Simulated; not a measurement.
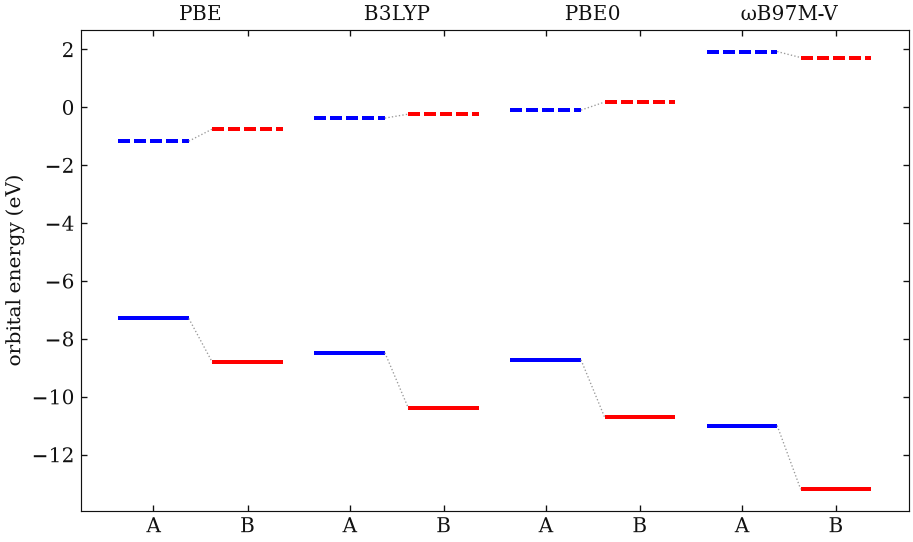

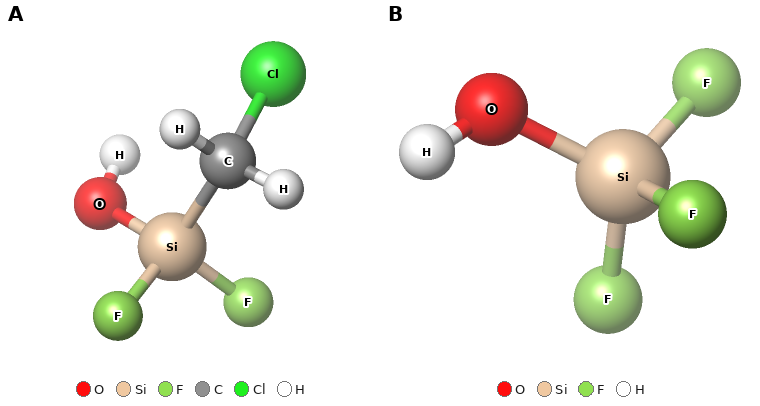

One change: A, CH₃ClF₂OSi (SMILES O[Si](F)(F)CCl), becomes B, SiHOF₃ (SMILES O[Si](F)(F)F). CH₂Cl (bound through C) on Si is replaced by F. HOMO (solid) and LUMO (dashed) computed in def2-TZVPP at PBE0-D4/def2-TZVP geometries, both minima by their frequencies, gas phase. Empty levels above zero depend strongly on the basis.

> What does the change do to HOMO and LUMO?

PBE: the HOMO falls by 1.51 eV, the LUMO rises by 0.42 eV, and the separation goes from 6.13 to 8.06 eV. B3LYP: the HOMO falls by 1.92 eV, the LUMO rises by 0.14 eV, and the separation goes from 8.11 to 10.17 eV. PBE0: the HOMO falls by 1.97 eV, the LUMO rises by 0.28 eV, and the separation goes from 8.63 to 10.88 eV. ωB97M-V: the HOMO falls by 2.20 eV, the LUMO falls by 0.21 eV, and the separation goes from 12.92 to 14.92 eV.

> Do the functionals agree on the effect?

Not on every direction; the HOMO shift lies between −2.20 and −1.51 eV and the LUMO shift between −0.21 and 0.42 eV, while the separations themselves differ by up to 6.9 eV between functionals.

Caveats: one conformer of each flexible molecule.
